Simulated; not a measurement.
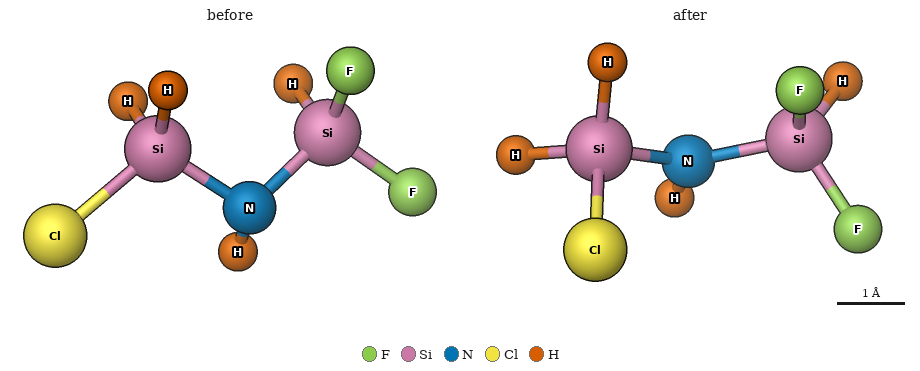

The structure of Si$_{2}$NH$_{4}$ClF$_{2}$ (coarse preliminary run) before (left) and after (right) a relaxation, at one scale.

The picture is a ball-and-stick view, seen at a tilt.

The start comes from a force field.

Computed with RKS PBE-D4/def2-SVP.

The input:
```yaml
crystal:
  periodic: [false, false, false]
  atoms:
    - {symbol: F, position_ang: [0.082300, -2.797600, 0.085600]}
    - {symbol: Si, position_ang: [0.597600, -1.269600, 0.165300]}
    - {symbol: F, position_ang: [1.286700, -0.998500, 1.514900]}
    - {symbol: N, position_ang: [-0.833500, -0.315800, 0.106900]}
    - {symbol: Si, position_ang: [-0.317600, 1.265800, 0.033700]}
    - {symbol: Cl, position_ang: [-1.956000, 2.471900, -0.310100]}
    - {symbol: H, position_ang: [1.469800, -0.962200, -1.007300]}
    - {symbol: H, position_ang: [-1.334100, -0.543900, -0.733700]}
    - {symbol: H, position_ang: [0.284000, 1.703700, 1.319100]}
    - {symbol: H, position_ang: [0.546100, 1.506900, -1.111000]}
basis:
  gaussian: {orbitals: def2-SVP}
hamiltonian: {xc: pbe, dispersion: d4}
relax: {f_tol: 0.03, max_steps: 200}
```

Run as
```bash
dft run in.yaml --threads 4 --pin off --events-out ev --progress --plain --max-ram 10444MiB
```

Summarise the run.

Answer. Over 23 accepted moves (25 points after the start) the energy falls by 0.920 eV. The largest force component goes from 3.2 to 0.024 eV/Å. The line search rejected the trial steps at points 20, 23 of the run, counted from 0. The forces were under the threshold at step 14 (counted from 0), but the run went on from there. The atom that moves furthest after the best rigid fit is Cl6 (1.57 Å). By element the largest moves are Cl 1.57 Å, H 1.40 Å, N 1.15 Å, F 0.80 Å, Si 0.28 Å. Some distances before and after: Si2–Si5 2.699 → 3.113 Å, N4–Si5 1.665 → 1.754 Å, Si2–F3 1.539 → 1.628 Å, Si5–H10 1.454 → 1.497 Å. Bond angles that change, for instance: Si2–N4–Si5 105.7° → 126.9°, Si2–N4–H8 108.5° → 116.8°, F1–Si2–N4 104.9° → 112.0°.

Time and hardware: the run behind this (10 atoms in its input) took 38 s of wall time on 4 threads of Arm Neoverse V1. The host was shared, so the time is rough. The program was a development build.
